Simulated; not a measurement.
# Nudged elastic band, with input and output: C3H8GeO

The run: nudged elastic band of C3H8GeO, SMILES C[C]1(C)[O][GeH2]1. Method and program: RKS B3LYP-D4/def2-SVP.

It belongs to a series of runs on one base structure; here: band between the two ends. Figures and captions count atoms from 1; the log counts them from 0 in places.

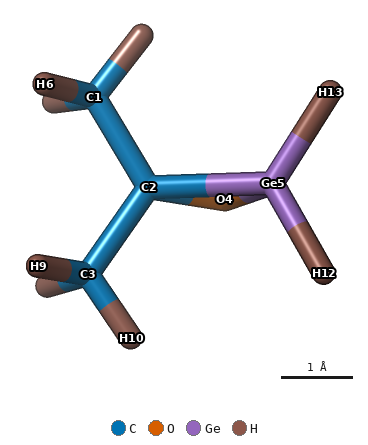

*The structure as given in the input (stick view, seen at a tilt; atoms are numbered from 1 in the order of the input). Sticks mark near contacts.*

## The input
```yaml
crystal:
  periodic: [false, false, false]
  atoms:
    - { symbol: C, position_ang: [-1.50164, -0.263295, -0.072289] }
    - { symbol: C, position_ang: [-0.001787, -0.057227, -0.133928] }
    - { symbol: C, position_ang: [0.822187, -1.26067, 0.276599] }
    - { symbol: O, position_ang: [0.447754, 0.575901, -1.318567] }
    - { symbol: Ge, position_ang: [0.728461, 1.731507, 0.119011] }
    - { symbol: H, position_ang: [-1.824486, -0.5838, 0.930221] }
    - { symbol: H, position_ang: [-1.783076, -1.051327, -0.794871] }
    - { symbol: H, position_ang: [-2.049051, 0.649491, -0.348909] }
    - { symbol: H, position_ang: [0.557526, -1.605711, 1.28803] }
    - { symbol: H, position_ang: [1.90016, -1.045586, 0.243435] }
    - { symbol: H, position_ang: [0.626253, -2.085693, -0.432853] }
    - { symbol: H, position_ang: [2.233192, 1.971652, 0.307437] }
    - { symbol: H, position_ang: [-0.135093, 2.989957, -0.048515] }
basis:
  gaussian: { orbitals: def2-SVP }
hamiltonian:
  xc: b3lyp
  dispersion: d4
neb:
  order_check: false
  images: 6
  f_tol: 0.03
  max_iterations: 60
  climbing: false
  final_atoms:
    - { symbol: C, position_ang: [-1.5068498, -0.23316084, 0.07171332] }
    - { symbol: C, position_ang: [-0.01488944, -0.06360865, -0.1306542] }
    - { symbol: C, position_ang: [0.8207346, -1.26482078, 0.26264529] }
    - { symbol: O, position_ang: [0.34007685, 0.50585975, -1.37727474] }
    - { symbol: Ge, position_ang: [0.76697741, 1.71887496, -0.0251674] }
    - { symbol: H, position_ang: [-1.74572073, -0.50059527, 1.11248384] }
    - { symbol: H, position_ang: [-1.8653972, -1.04670546, -0.58546706] }
    - { symbol: H, position_ang: [-2.06005356, 0.67785959, -0.19884916] }
    - { symbol: H, position_ang: [0.54806696, -2.11643882, -0.38760373] }
    - { symbol: H, position_ang: [0.64036084, -1.5581461, 1.3083094] }
    - { symbol: H, position_ang: [1.89521016, -1.0754408, 0.12522313] }
    - { symbol: H, position_ang: [2.28658202, 1.934388, 0.01765547] }
    - { symbol: H, position_ang: [-0.08469811, 2.98713342, -0.17821317] }
  initial_path:
    images:
      - { positions_ang: [[-1.50164, -0.263295, -0.072289], [-0.001787, -0.057227, -0.133928], [0.822187, -1.26067, 0.276599], [0.447754, 0.575901, -1.318567], [0.728461, 1.731507, 0.119011], [-1.824486, -0.5838, 0.930221], [-1.783076, -1.051327, -0.794871], [-2.049051, 0.649491, -0.348909], [0.557526, -1.605711, 1.28803], [1.90016, -1.045586, 0.243435], [0.626253, -2.085693, -0.432853], [2.233192, 1.971652, 0.307437], [-0.135093, 2.989957, -0.048515]] }
      - { positions_ang: [[-1.4937726, -0.25587603, -0.02888718], [-0.00842913, -0.06393598, -0.14256464], [0.82894886, -1.25643593, 0.25615354], [0.42579483, 0.55224669, -1.33219359], [0.73213175, 1.7144472, 0.07708087], [-1.79506102, -0.49596545, 0.99449479], [-1.81305983, -1.06171239, -0.69692155], [-2.04067389, 0.66961175, -0.34153766], [0.46076114, -1.78054091, 0.98021609], [1.71000551, -1.07685961, 0.53771518], [0.9297013, -1.87802454, -0.44414187], [2.25424785, 1.92649444, 0.23013231], [-0.17019476, 2.97174977, -0.07474531]] }
      - { positions_ang: [[-1.48590521, -0.24845705, 0.01451465], [-0.01507127, -0.07064497, -0.15120128], [0.83571071, -1.25220186, 0.23570808], [0.40383566, 0.52859239, -1.34582017], [0.7358025, 1.69738741, 0.03515075], [-1.76563604, -0.4081309, 1.05876858], [-1.84304365, -1.07209779, -0.59897211], [-2.03229677, 0.6897325, -0.33416632], [0.36399627, -1.95537083, 0.67240219], [1.51985101, -1.10813323, 0.83199537], [1.23314961, -1.67035609, -0.45543073], [2.27530369, 1.88133688, 0.15282762], [-0.20529651, 2.95354253, -0.10097562]] }
      - { positions_ang: [[-1.47803781, -0.24103808, 0.05791647], [-0.0217134, -0.07735395, -0.15983792], [0.84247257, -1.24796779, 0.21526262], [0.38187649, 0.50493808, -1.35944676], [0.73947325, 1.68032761, -0.00677938], [-1.73621106, -0.32029635, 1.12304238], [-1.87302748, -1.08248318, -0.50102266], [-2.02391966, 0.70985325, -0.32679497], [0.26723141, -2.13020074, 0.36458828], [1.32969652, -1.13940684, 1.12627555], [1.53659791, -1.46268763, -0.4667196], [2.29635954, 1.83617932, 0.07552293], [-0.24039827, 2.9353353, -0.12720593]] }
      - { positions_ang: [[-1.47878207, -0.2367332, 0.07848823], [-0.02358518, -0.07826561, -0.15937023], [0.84226508, -1.24856076, 0.21326923], [0.36649404, 0.49493219, -1.36783358], [0.74497559, 1.67852303, -0.0273763], [-1.72495888, -0.30840996, 1.14907993], [-1.88478765, -1.08182296, -0.47110781], [-2.02549145, 0.71390591, -0.30535785], [0.26588012, -2.20316186, 0.12521203], [1.14972521, -1.21262971, 1.27840046], [1.7178775, -1.31836589, -0.38699444], [2.30398668, 1.83085589, 0.03412556], [-0.233199, 2.93493193, -0.14573424]] }
      - { positions_ang: [[-1.48813798, -0.23554241, 0.07622993], [-0.0206866, -0.07337996, -0.14979822], [0.83508825, -1.25398076, 0.22972792], [0.35768831, 0.49857471, -1.37098063], [0.75230953, 1.69197368, -0.02664], [-1.7318795, -0.37247173, 1.13688123], [-1.87832417, -1.07011713, -0.50922756], [-2.03701215, 0.70189047, -0.26985496], [0.3599424, -2.17425418, -0.04572655], [0.97993709, -1.32780184, 1.28837011], [1.77698839, -1.23739086, -0.21625525], [2.29818513, 1.86536659, 0.02863553], [-0.18369871, 2.95233242, -0.15656055]] }
      - { positions_ang: [[-1.49749389, -0.23435163, 0.07397163], [-0.01778802, -0.0684943, -0.14022621], [0.82791142, -1.25940077, 0.2461866], [0.34888258, 0.50221723, -1.37412768], [0.75964347, 1.70542432, -0.0259037], [-1.73880012, -0.4365335, 1.12468253], [-1.87186068, -1.05841129, -0.54734731], [-2.04853286, 0.68987503, -0.23435206], [0.45400468, -2.1453465, -0.21666514], [0.81014896, -1.44297397, 1.29833976], [1.83609928, -1.15641583, -0.04551606], [2.29238358, 1.8998773, 0.0231455], [-0.13419841, 2.96973292, -0.16738686]] }
      - { positions_ang: [[-1.5068498, -0.23316084, 0.07171332], [-0.01488944, -0.06360865, -0.1306542], [0.8207346, -1.26482078, 0.26264529], [0.34007685, 0.50585975, -1.37727474], [0.76697741, 1.71887496, -0.0251674], [-1.74572073, -0.50059527, 1.11248384], [-1.8653972, -1.04670546, -0.58546706], [-2.06005356, 0.67785959, -0.19884916], [0.54806696, -2.11643882, -0.38760373], [0.64036084, -1.5581461, 1.3083094], [1.89521016, -1.0754408, 0.12522313], [2.28658202, 1.934388, 0.01765547], [-0.08469811, 2.98713342, -0.17821317]] }
```

Machine: 2 threads of Intel Xeon (Sapphire Rapids), 64 GiB of memory available, shared host.

Launch command:
```bash
dft run input.yaml --threads 2 --pin off --max-ram 3072MiB --backend cpu --events-out ev --progress --plain --runs-dir out
```

## What the program printed
```
Engine: dft, x86_64-unknown-linux-gnu
Functional definition: B3LYP
  parameter a0 = 0.2
  parameter ax = 0.72
  parameter ac = 0.81
  exchange = (1 - a0 - ax)*slater_x + ax*b88_x + a0*exact_x
  correlation = (1 - ac)*vwn_rpa_c + ac*lyp_c
1416 factors; integrals over basis functions are off by at most 3.2e-4 eV
mean field evaluation 1: about -61784.4666 eV, gradient 7.0e1 eV
mean field evaluation 2: about -61685.2248 eV, gradient 1.8e2 eV
mean field evaluation 4: about -61795.7278 eV, gradient 8.3e0 eV
mean field evaluation 8: about -61795.9715 eV, gradient 3.2e-1 eV
mean field evaluation 16: about -61795.9938 eV, gradient 3.3e-5 eV
mean field -61795.99375889 eV, -2270.9608838103 hartree, gradient 3.3e-5 eV, S^2 0.000000; 0 other end points of the search recorded, 0 dependent functions left out
the calculation of the forces begins
reference -61795.99401950 eV, -2270.9608933874 hartree; 33, 33 occupied and 95, 95 virtual orbitals, 1416 factors
1416 factors; integrals over basis functions are off by at most 7.2e-4 eV
mean field evaluation 32: about -61795.9938 eV, gradient 2.2e-4 eV
mean field -61795.99378131 eV, -2270.9608846343 hartree, gradient 4.7e-5 eV, S^2 0.000000; 0 other end points of the search recorded, 0 dependent functions left out
[... from here on the field's lines of each further geometry are left out, up to the last ...]
NEB iter   1: max|band force component| = 1.003e1 eV/Å  barrier→ = 2.6426 eV  barrier← = 2.6426 eV  Δτ_max = 0.1946 Å  (226 SCF iters)
NEB iter   2: max|band force component| = 1.810e0 eV/Å  barrier→ = 0.2524 eV  barrier← = 0.2524 eV  Δτ_max = 0.1467 Å  (171 SCF iters)
NEB iter   3: max|band force component| = 7.159e-1 eV/Å  barrier→ = 0.1283 eV  barrier← = 0.1283 eV  Δτ_max = 0.0256 Å  (158 SCF iters)
NEB iter   4: max|band force component| = 1.732e-1 eV/Å  barrier→ = 0.1255 eV  barrier← = 0.1255 eV  Δτ_max = 0.0244 Å  (163 SCF iters)
the calculation of the forces begins
reference -61795.97059453 eV, -2270.9600325357 hartree; 33, 33 occupied and 95, 95 virtual orbitals, 1416 factors
1416 factors; integrals over basis functions are off by at most 4.5e-4 eV
mean field evaluation 384: about -61795.8700 eV, gradient 7.6e-2 eV
mean field -61795.87001050 eV, -2270.9563361409 hartree, gradient 2.1e-5 eV, S^2 0.000000; 1 other end points of the search recorded, 0 dependent functions left out
the calculation of the forces begins
reference -61795.87026906 eV, -2270.9563456427 hartree; 33, 33 occupied and 95, 95 virtual orbitals, 1416 factors
NEB iter   5: max|band force component| = 2.848e-2 eV/Å  barrier→ = 0.1251 eV  barrier← = 0.1251 eV  Δτ_max = 0.0000 Å  (324 SCF iters)
```

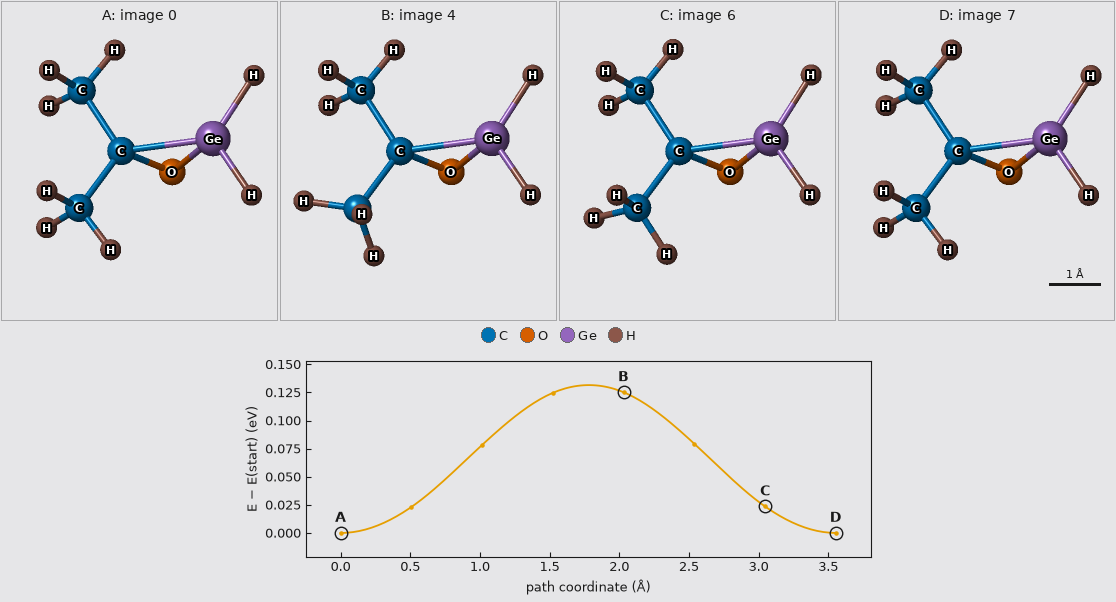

*Images of the last band (counted from 0; ball-and-stick, seen at a tilt) above the energy along the path; the line is a cubic interpolation that uses the forces.*

The highest image is number 4, 0.125 eV above the start and 0.125 eV above the end; start and end have the same energy. The path is 3.55 Å long. The band converged in 5 iterations.

```
Total energy: -61796.30948568 eV, -2270.9724865557 hartree
Atom 0 at    -1.509056    -0.230236     0.035989 Å, force     0.006555    -0.000609    -0.000539 eV/Å
Atom 1 at    -0.012051    -0.064203    -0.131697 Å, force     0.005762     0.003513     0.003813 eV/Å
Atom 2 at     0.825185    -1.278184     0.275955 Å, force    -0.000889     0.002168    -0.016045 eV/Å
Atom 3 at     0.363568     0.518579    -1.371246 Å, force    -0.011360    -0.017630     0.003872 eV/Å
Atom 4 at     0.750300     1.725292    -0.006647 Å, force     0.001836     0.017824    -0.001610 eV/Å
Atom 5 at    -1.769668    -0.512469     1.067990 Å, force     0.002871     0.002795     0.002916 eV/Å
Atom 6 at    -1.852876    -1.036596    -0.638262 Å, force    -0.003918     0.007883     0.003759 eV/Å
Atom 7 at    -2.055969     0.685267    -0.233615 Å, force     0.001865    -0.007720     0.009255 eV/Å
Atom 8 at     0.188771    -2.166529     0.420541 Å, force    -0.003328    -0.010427    -0.025632 eV/Å
Atom 9 at     1.392849    -1.124433     1.205597 Å, force    -0.024187    -0.003391     0.018592 eV/Å
Atom 10 at     1.539448    -1.495173    -0.532263 Å, force     0.018037     0.015605     0.013374 eV/Å
Atom 11 at     2.266261     1.952603     0.082741 Å, force     0.000200     0.001475    -0.008740 eV/Å
Atom 12 at    -0.106361     2.991281    -0.160282 Å, force     0.006557    -0.011486    -0.003016 eV/Å
Dipole moment:    -0.017298     0.036825     0.432474 e Å
this run last wrote the band of iteration 5 to [file]
```

## The last band as extended XYZ (Å, eV, eV/Å)
```
13
Properties=species:S:1:pos:R:3:forces:R:3 image=0 energy=-61796.43437
C    -1.5016   -0.2633   -0.0723    0.0024   0.0046   0.0008
C    -0.0018   -0.0572   -0.1339   -0.0037  -0.0074  -0.0084
C     0.8222   -1.2607    0.2766    0.0034   0.0027   0.0007
O     0.4478    0.5759   -1.3186   -0.0013  -0.0027   0.0068
Ge    0.7285    1.7315    0.1190    0.0007   0.0019  -0.0015
H    -1.8245   -0.5838    0.9302   -0.0004   0.0006  -0.0005
H    -1.7831   -1.0513   -0.7949    0.0004   0.0012   0.0002
H    -2.0491    0.6495   -0.3489   -0.0014  -0.0020   0.0005
H     0.5575   -1.6057    1.2880    0.0004   0.0009  -0.0020
H     1.9002   -1.0456    0.2434   -0.0008  -0.0021   0.0010
H     0.6263   -2.0857   -0.4329   -0.0001   0.0016   0.0008
H     2.2332    1.9717    0.3074   -0.0001   0.0010   0.0006
H    -0.1351    2.9900   -0.0485    0.0005  -0.0004   0.0010
13
Properties=species:S:1:pos:R:3:forces:R:3 image=1 energy=-61796.41132
C    -1.5059   -0.2550   -0.0364    0.0079  -0.0166  -0.0103
C    -0.0058   -0.0587   -0.1264    0.0003   0.0184   0.0005
C     0.8235   -1.2660    0.2703   -0.0085  -0.0008   0.0034
O     0.4315    0.5592   -1.3246    0.0018  -0.0083   0.0094
Ge    0.7311    1.7345    0.0891   -0.0002   0.0043   0.0148
H    -1.8139   -0.5245    0.9858   -0.0017  -0.0021  -0.0102
H    -1.8057   -1.0752   -0.7145    0.0018   0.0005  -0.0089
H    -2.0513    0.6480   -0.3462   -0.0015   0.0011  -0.0092
H     0.3923   -1.7884    1.1378    0.0236   0.0295   0.0294
H     1.8670   -1.0072    0.5013    0.0166   0.0010  -0.0462
H     0.8399   -1.9636   -0.5859   -0.0379  -0.0280   0.0084
H     2.2405    1.9637    0.2553   -0.0024   0.0019   0.0138
H    -0.1229    2.9984   -0.0908    0.0002  -0.0008   0.0050
13
Properties=species:S:1:pos:R:3:forces:R:3 image=2 energy=-61796.35614
C    -1.5091   -0.2460   -0.0113    0.0172  -0.0312  -0.0096
C    -0.0088   -0.0606   -0.1230    0.0010   0.0253  -0.0053
C     0.8249   -1.2736    0.2724   -0.0263   0.0139   0.0034
O     0.4145    0.5446   -1.3349    0.0021  -0.0149   0.0218
Ge    0.7333    1.7357    0.0579    0.0004   0.0070   0.0204
H    -1.8019   -0.5106    1.0167   -0.0040   0.0011  -0.0136
H    -1.8245   -1.0669   -0.6815    0.0011   0.0012  -0.0091
H    -2.0535    0.6597   -0.3143   -0.0069   0.0063  -0.0165
H     0.2662   -1.9521    0.9345    0.0194   0.0282   0.0524
H     1.7681   -1.0100    0.7717    0.0439   0.0089  -0.0491
H     1.0819   -1.8171   -0.6518   -0.0443  -0.0484  -0.0190
H     2.2459    1.9597    0.2027   -0.0037   0.0034   0.0200
H    -0.1167    3.0024   -0.1244    0.0001  -0.0008   0.0043
13
Properties=species:S:1:pos:R:3:forces:R:3 image=3 energy=-61796.30978
C    -1.5104   -0.2374    0.0134    0.0024  -0.0035  -0.0127
C    -0.0115   -0.0621   -0.1258    0.0094   0.0066   0.0030
C     0.8259   -1.2778    0.2752   -0.0023  -0.0005  -0.0156
O     0.3890    0.5312   -1.3525   -0.0053  -0.0181   0.0102
Ge    0.7398    1.7321    0.0236    0.0015   0.0251   0.0152
H    -1.7869   -0.5082    1.0443   -0.0009   0.0012  -0.0056
H    -1.8406   -1.0524   -0.6570   -0.0020   0.0019  -0.0043
H    -2.0563    0.6732   -0.2744    0.0020  -0.0093  -0.0036
H     0.1971   -2.0803    0.6912    0.0001   0.0098   0.0270
H     1.6078   -1.0502    1.0145    0.0174   0.0090  -0.0230
H     1.3223   -1.6585   -0.6316   -0.0230  -0.0179  -0.0023
H     2.2548    1.9552    0.1415   -0.0025   0.0028   0.0109
H    -0.1107    3.0003   -0.1476    0.0031  -0.0072   0.0009
13
Properties=species:S:1:pos:R:3:forces:R:3 image=4 energy=-61796.30923
C    -1.5091   -0.2302    0.0360    0.0066  -0.0006  -0.0005
C    -0.0121   -0.0642   -0.1317    0.0058   0.0035   0.0038
C     0.8252   -1.2782    0.2760   -0.0009   0.0022  -0.0160
O     0.3636    0.5186   -1.3712   -0.0114  -0.0176   0.0039
Ge    0.7503    1.7253   -0.0066    0.0018   0.0178  -0.0016
H    -1.7697   -0.5125    1.0680    0.0029   0.0028   0.0029
H    -1.8529   -1.0366   -0.6383   -0.0039   0.0079   0.0038
H    -2.0560    0.6853   -0.2336    0.0019  -0.0077   0.0093
H     0.1888   -2.1665    0.4205   -0.0033  -0.0104  -0.0256
H     1.3928   -1.1244    1.2056   -0.0242  -0.0034   0.0186
H     1.5394   -1.4952   -0.5323    0.0180   0.0156   0.0134
H     2.2663    1.9526    0.0827    0.0002   0.0015  -0.0087
H    -0.1064    2.9913   -0.1603    0.0066  -0.0115  -0.0030
13
Properties=species:S:1:pos:R:3:forces:R:3 image=5 energy=-61796.35506
C    -1.5070   -0.2286    0.0475    0.0135  -0.0024   0.0096
C    -0.0118   -0.0660   -0.1371    0.0081   0.0065   0.0030
C     0.8230   -1.2739    0.2746    0.0030   0.0070  -0.0229
O     0.3501    0.5115   -1.3819   -0.0159  -0.0165   0.0109
Ge    0.7598    1.7184   -0.0197    0.0029   0.0064  -0.0145
H    -1.7578   -0.5272    1.0773    0.0043   0.0034   0.0080
H    -1.8584   -1.0230   -0.6369   -0.0080   0.0072   0.0081
H    -2.0546    0.6918   -0.2028    0.0014  -0.0059   0.0149
H     0.2485   -2.2060    0.1350    0.0100  -0.0112  -0.0609
H     1.1367   -1.2330    1.3285   -0.0581  -0.0177   0.0267
H     1.7196   -1.3307   -0.3596    0.0280   0.0338   0.0444
H     2.2756    1.9507    0.0488    0.0040  -0.0006  -0.0208
H    -0.1032    2.9812   -0.1588    0.0066  -0.0099  -0.0064
13
Properties=species:S:1:pos:R:3:forces:R:3 image=6 energy=-61796.41084
C    -1.5057   -0.2306    0.0581    0.0155  -0.0098   0.0059
C    -0.0123   -0.0664   -0.1382    0.0071   0.0117   0.0068
C     0.8212   -1.2675    0.2711    0.0011  -0.0011  -0.0164
O     0.3428    0.5065   -1.3851   -0.0113  -0.0114   0.0165
Ge    0.7666    1.7150   -0.0263    0.0012   0.0000  -0.0125
H    -1.7484   -0.5351    1.0880    0.0033   0.0049   0.0060
H    -1.8633   -1.0194   -0.6291   -0.0085   0.0025   0.0078
H    -2.0550    0.6914   -0.1820   -0.0011  -0.0013   0.0084
H     0.3736   -2.1908   -0.1399    0.0225   0.0073  -0.0426
H     0.8727   -1.3763    1.3654   -0.0443  -0.0196   0.0005
H     1.8420   -1.1838   -0.1295    0.0066   0.0213   0.0435
H     2.2834    1.9448    0.0241    0.0037  -0.0016  -0.0162
H    -0.0969    2.9773   -0.1619    0.0042  -0.0029  -0.0077
13
Properties=species:S:1:pos:R:3:forces:R:3 image=7 energy=-61796.43437
C    -1.5069   -0.2332    0.0717    0.0014   0.0006  -0.0022
C    -0.0149   -0.0636   -0.1307    0.0025  -0.0001   0.0014
C     0.8207   -1.2648    0.2626   -0.0017  -0.0007  -0.0018
O     0.3401    0.5059   -1.3773   -0.0018  -0.0027  -0.0022
Ge    0.7670    1.7189   -0.0252    0.0006  -0.0023  -0.0018
H    -1.7457   -0.5006    1.1125    0.0000   0.0001   0.0023
H    -1.8654   -1.0467   -0.5855    0.0007  -0.0001  -0.0006
H    -2.0601    0.6779   -0.1988   -0.0009   0.0010   0.0004
H     0.5481   -2.1164   -0.3876    0.0005   0.0009   0.0013
H     0.6404   -1.5581    1.3083   -0.0008   0.0011  -0.0009
H     1.8952   -1.0754    0.1252    0.0004   0.0007   0.0006
H     2.2866    1.9344    0.0177    0.0005   0.0005   0.0016
H    -0.0847    2.9871   -0.1782   -0.0013   0.0011   0.0018
```

## Results in brief

```csv
quantity,value
outcome,converged
"highest image above the start",0.125 eV
"highest image above the end",0.125 eV
wall time,2.2 min (CPU time 4.1 min)
peak memory,0.36 GiB
```

Whether the highest image is a saddle point, and of what order, was not checked.
